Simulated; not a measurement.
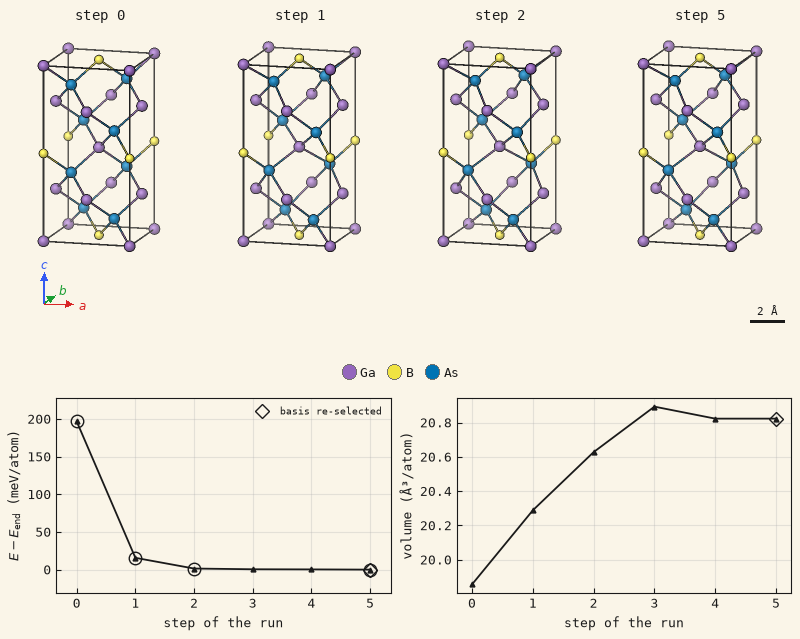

Frames of a relaxation of a crystal of Ga3BAs4 (a generated structure, set up in I-42m) (coarse preliminary run), marked on the history of the run. Style: ball-and-stick. Shown: the conventional cell (2 times the calculation's cell), slightly off an axis. Lengths and directions refer to the drawn axes.

All numbers below come from an electronic-structure code, DFT PBE, scalar-relativistic, plane waves, PAW. (plane-wave cutoff 420 eV; k-point mesh 4 × 4 × 4; occupations gaussian; smearing width 0.1 eV; no spin polarisation; cell and atoms relaxed; force threshold 0.04 eV/Å; at most 70 steps)

Question: Describe the path.

Answer: The largest moves relative to the cell, 0.26 Å, are those of As atoms. Ga and B stay in place. The drawn cell changes as follows: a = b 5.416 → 5.516 Å (+1.9 %), c 10.832 → 10.948 Å (+1.1 %); the volume changes by +4.9 %. Near-neighbour distances that change, for instance: As–B 2.345 → 2.129 Å, As–Ga 2.345 → 2.517 Å, As–Ga 2.345 → 2.460 Å. Bond angles that change, for instance: As–Ga–As 109.5° → 120.1°, Ga–As–Ga 109.5° → 102.6°, Ga–As–B 109.5° → 115.5°. The space group stays I-42m (No. 121). Over 4 accepted moves (5 points after the start) the energy falls by 197 meV per atom. The largest force component goes from 1.6 to 0.0014 eV/Å. Pressure: 6.80 GPa at the start and 0.00 GPa at the end. The SCF was repeated once at an unchanged geometry on a basis and grid sized afresh for the cell, which shifted the energy by 0.3 meV per atom at most. Cost: 2.5 min on 1 thread of Intel(R) Xeon(R) Processor @ 2.50GHz (Skylake/Cascade Lake), with other jobs on the host, peak memory 0.49 GiB. Energy changes below include the shifts from bases selected anew. From step 0 to 1: As atoms move most (0.20 Å), volume +2.2 %, energy −181 meV per atom. From step 1 to 2: As atoms move most (0.08 Å), volume +1.7 %, energy −14.2 meV per atom. From step 2 to 5: As atoms move most (0.02 Å), volume +0.9 %, energy −1.4 meV per atom.

```tsv
step	E − E(0), meV/atom	largest force component, eV/Å	pressure, GPa	volume, Å³/atom	note
0	0.00	1.5712	6.80	19.856	
1	-181.03	0.5241	2.13	20.288	
2	-195.25	0.1247	0.73	20.628	
3	-196.21	0.0643	-0.26	20.893	
4	-196.39	0.0014	-0.01	20.823	
5	-196.69	0.0014	0.00	20.823	same geometry, new basis
```
